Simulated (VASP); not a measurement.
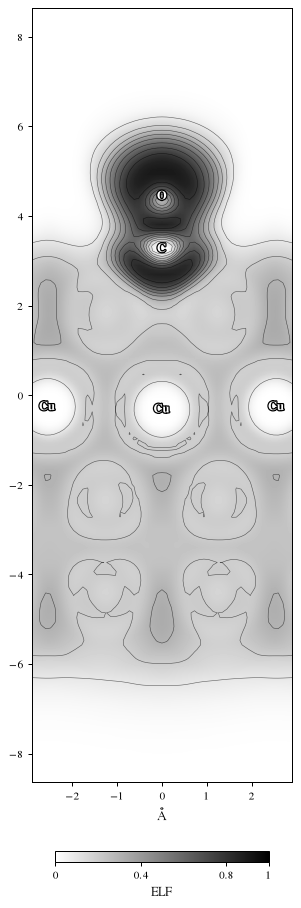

The picture shows: Cu16CO (slab). Electron localisation function on the (110) plane of the calculation cell, a cut from vacuum to vacuum.

Not relaxed (largest force 1.1 eV/Å).

These are results of Kohn-Sham DFT of a periodic cell, revPBE, VASP PAW PBE potentials, recommended in VASP, not measurements.

In a PAW calculation such maps are meaningful between the atoms, not at the nuclei.

Question: What do the fields say about this system?

Answer: Atoms in the plane: Cu, C and O.
Atoms just off the plane (Cu, 0.7 Å away) can leave unmarked features too.
C–O (1.17 Å): the ELF peaks at about 0.85 between the atoms (inside overlapping PAW spheres, so only a guide): a short, multiple covalent bond.
The ELF also peaks beside O, away from the bonds: lone-pair regions.

Timing: the revPBE single point behind this (18 atoms in its input) needed 29 min (wall time) on one MPI rank of AMD EPYC 7R13 (Zen 3). Launch command: `mpirun -np 1 vasp_std > vasp.out`. The host was shared with other jobs.
